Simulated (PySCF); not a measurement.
**Run report: C5H5ClN2Si, spin–spin coupling calculation**

C5H5ClN2Si, SMILES C#C[SiH2]n1cnc(Cl)c1, computed with PBE0/LANL2DZ indirect spin-spin coupling, non-relativistic, gas phase (PySCF 2.14.0).

The run did not end well. The geometry comes from this level: GFN2-xTB.

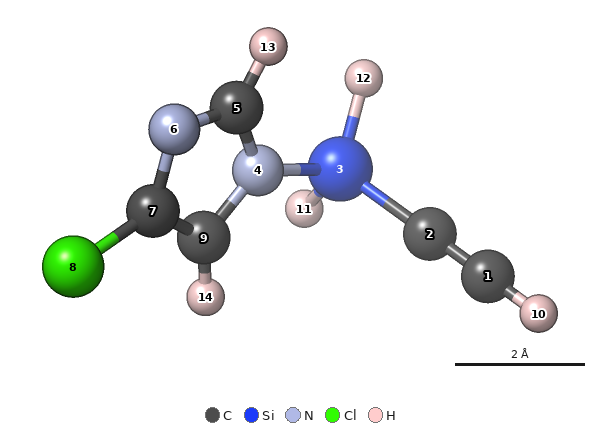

Fig. 1: The structure (ball-and-stick view, seen at a tilt; atoms are numbered from 1 in the order of the input).

**Input**
```
{"job": {"kind": "j", "xc": "PBE0", "basis": "LANL2DZ", "scf": {"diis": false, "conv": 0.01, "max_cycle": 75}}, "charge": 0, "multiplicity": 1}
C     -2.985936     1.494506     0.233312
C     -2.311100     0.510199     0.081019
Si    -1.259579    -0.991378    -0.151150
N      0.415737    -0.472114     0.028011
C      1.235085    -0.629570     1.100824
N      2.407444    -0.096596     0.935449
C      2.371133     0.449050    -0.310484
Cl     3.708493     1.267152    -0.967122
C      1.155171     0.231706    -0.889000
H     -3.576163     2.355777     0.367179
H     -1.390950    -1.516518    -1.509089
H     -1.466024    -1.965973     0.916732
H      0.929971    -1.148088     1.986449
H      0.766042     0.511377    -1.844296
```

The first line tells a small driver script what to run in PySCF; the rest is the geometry in Å.

Hardware: 1 CPU thread, shared host.

Launch command:
```bash
OMP_NUM_THREADS=1 python <driver script> task.json out
```

**What the program printed**
```
final grid: 128560 points
cycle   1  E = -318.0331423410  dE =  1.472e+00  |g| = 2.323e+00  |ddm| = 6.656e+00
cycle   2  E = -297.4175719790  dE =  2.062e+01  |g| = 5.007e+00  |ddm| = 5.014e+01
cycle   3  E = -217.0577012365  dE =  8.036e+01  |g| = 7.410e+00  |ddm| = 5.866e+01
cycle   4  E = -128.5729014440  dE =  8.848e+01  |g| = 7.983e+00  |ddm| = 1.226e+02
cycle   5  E = -112.3978462003  dE =  1.618e+01  |g| = 7.182e+00  |ddm| = 2.591e+02
cycle   6  E = -137.3718121222  dE = -2.497e+01  |g| = 6.948e+00  |ddm| = 2.494e+02
cycle   7  E = -94.1147107130  dE =  4.326e+01  |g| = 6.776e+00  |ddm| = 4.763e+02
cycle   8  E = -141.9338766841  dE = -4.782e+01  |g| = 6.675e+00  |ddm| = 4.729e+02
cycle   9  E = -131.1261111914  dE =  1.081e+01  |g| = 7.540e+00  |ddm| = 4.723e+02
cycle  10  E = -151.5649871548  dE = -2.044e+01  |g| = 6.388e+00  |ddm| = 4.675e+02
[... 55 cycles left out ...]
cycle  66  E = -154.8302808454  dE = -3.146e+01  |g| = 6.643e+00  |ddm| = 6.023e+02
cycle  67  E = -123.3677626292  dE =  3.146e+01  |g| = 4.885e+00  |ddm| = 6.023e+02
cycle  68  E = -154.8302808454  dE = -3.146e+01  |g| = 6.643e+00  |ddm| = 6.023e+02
cycle  69  E = -123.3677626293  dE =  3.146e+01  |g| = 4.885e+00  |ddm| = 6.023e+02
cycle  70  E = -154.8302808454  dE = -3.146e+01  |g| = 6.643e+00  |ddm| = 6.023e+02
cycle  71  E = -123.3677626293  dE =  3.146e+01  |g| = 4.885e+00  |ddm| = 6.023e+02
cycle  72  E = -154.8302808454  dE = -3.146e+01  |g| = 6.643e+00  |ddm| = 6.023e+02
cycle  73  E = -123.3677626292  dE =  3.146e+01  |g| = 4.885e+00  |ddm| = 6.023e+02
cycle  74  E = -154.8302808454  dE = -3.146e+01  |g| = 6.643e+00  |ddm| = 6.023e+02
cycle  75  E = -123.3677626292  dE =  3.146e+01  |g| = 4.885e+00  |ddm| = 6.023e+02
SCF not converged, last energy = -123.3677626292
```

**Outcome**

| quantity | value |
| --- | --- |
| outcome | not converged |
| total energy | −123.367763 hartree |
| HOMO | −30.04 eV |
| LUMO | −27.48 eV |
| dipole moment | 706.34 D |
| wall time | 23 s |
| peak memory | 0.6 GiB |

Some settings of this run were drawn to be unusual or wrong. The run did not converge. At least one of its steps failed, so the values that rest on that step are not results.

Hardware: one thread of AMD EPYC 7B13. The machine was shared with other jobs.
